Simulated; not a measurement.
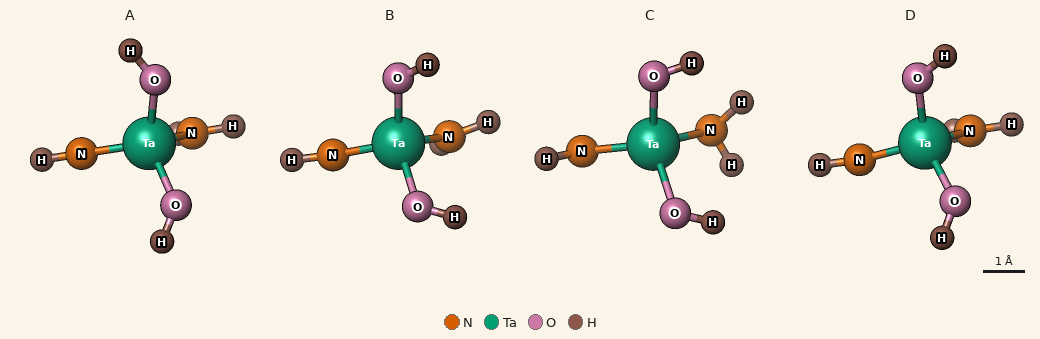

4 geometries from one relaxation of TaN$_{2}$H$_{5}$O$_{2}$ (coarse preliminary run), in shuffled order. The picture is a ball-and-stick view, seen at a tilt.

The start comes from a force field.

Theory: RKS PBE-D4/def2-SVP. Set-up: force threshold 0.03 eV/Å; at most 200 steps.

**Order the frames from highest to lowest energy.**

C, B, D, A. They are steps 0, 7, 16, 36, at +2.617 eV, +0.397 eV, +0.172 eV relative to the last. The largest move after the best rigid fit is that of an H atom, 1.31 Å. Largest moves by element: H 1.31 Å, N 0.60 Å, O 0.56 Å, Ta 0.44 Å. Near-neighbour distances that change, for instance: N–Ta 2.200 → 1.997 Å, O–Ta 2.135 → 1.934 Å, O–Ta 2.102 → 1.934 Å, N–Ta 1.917 → 1.787 Å. Bond angles that change, for instance: Ta–N–H 122.4° → 175.1°, Ta–O–H 105.1° → 132.7°, Ta–O–H 108.7° → 132.6°. Among other motions, groups turn about O–Ta by about 140°, O–Ta by about 125°. The energy falls by 2.617 eV in 31 accepted moves (36 points after the start). The largest force component goes from 2.9 to 0.022 eV/Å. The line search rejected the trial steps at points 11, 18, 22, 25, 30 of the run, counted from 0.

Run time: a run of the calculation behind this (10 atoms in its input) took 35 s on 4 threads of Intel Xeon Platinum 8581C. The command was `dft run in.yaml --threads 4 --pin off --events-out ev --progress --plain --max-ram 10444MiB`. The host was shared, and the program was a development build.
